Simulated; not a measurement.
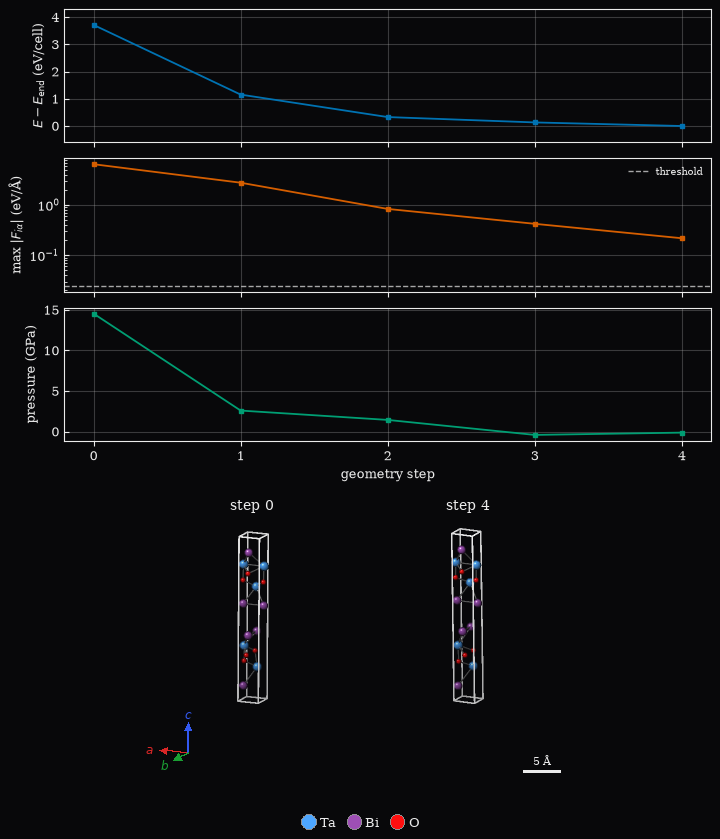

First and last geometry of a relaxation of crystalline TaBiO (a generated structure, set up in P1) (coarse preliminary run), with the history of the run. A ball-and-stick model of the cell of the calculation, seen from a free direction.

Computed with DFT PBE, scalar-relativistic, plane waves, PAW. Set-up: plane-wave cutoff 420 eV; k-point mesh 8 × 8 × 1; occupations gaussian; smearing width 0.2 eV; no spin polarisation; cell and atoms relaxed; force threshold 0.025 eV/Å; at most 60 steps.

**Read the history and describe the run.**

The run was cut off at its time limit before the relaxation converged, so the last structure is only a point on the way. The largest move relative to the cell is that of an O atom, 0.50 Å roughly along −a. Largest moves by element: O 0.50 Å, Bi 0.43 Å, Ta 0.34 Å. The drawn cell changes as follows: a 3.026 → 3.080 Å (+1.8 %), b 3.027 → 3.083 Å (+1.9 %), c 22.995 → 23.324 Å (+1.4 %), β 89.7° → 87.2°, γ 89.8° → 92.1°; the volume changes by +5.0 %. Near-neighbour distances that change, for instance: O–Ta 2.027 → 2.547 Å, O–Ta 2.727 → 2.207 Å, O–Ta 2.736 → 2.262 Å, Bi–Ta 3.058 → 3.533 Å. Bond angles that change, for instance: Ta–O–Ta 67.3° → 87.2°, Ta–O–Ta 96.6° → 77.8°, Ta–O–Ta 128.5° → 142.5°. The space group stays P1 (No. 1). After 4 geometry steps the energy has fallen by 3.714 eV per cell of the calculation. Largest force component: 6.5 eV/Å at the start, 0.22 eV/Å at the end. Pressure: 14.54 GPa at the start and −0.13 GPa at the end. The run took 7.2 min on 1 thread of Arm Neoverse V1, with other jobs on the host, peak memory 0.81 GiB.

```
step  E − E(0), meV/atom  largest force component, eV/Å  pressure, GPa  volume, Å³/atom
   0                0.00                         6.4727          14.54           17.545
   1             -213.34                         2.7740           2.59           18.349
   2             -282.13                         0.8347           1.44           18.377
   3             -298.56                         0.4220          -0.41           18.536
   4             -309.53                         0.2179          -0.13           18.423
```

Limits of the set-up: without a dispersion correction the spacing of layers or molecules that only dispersion holds together is unreliable.
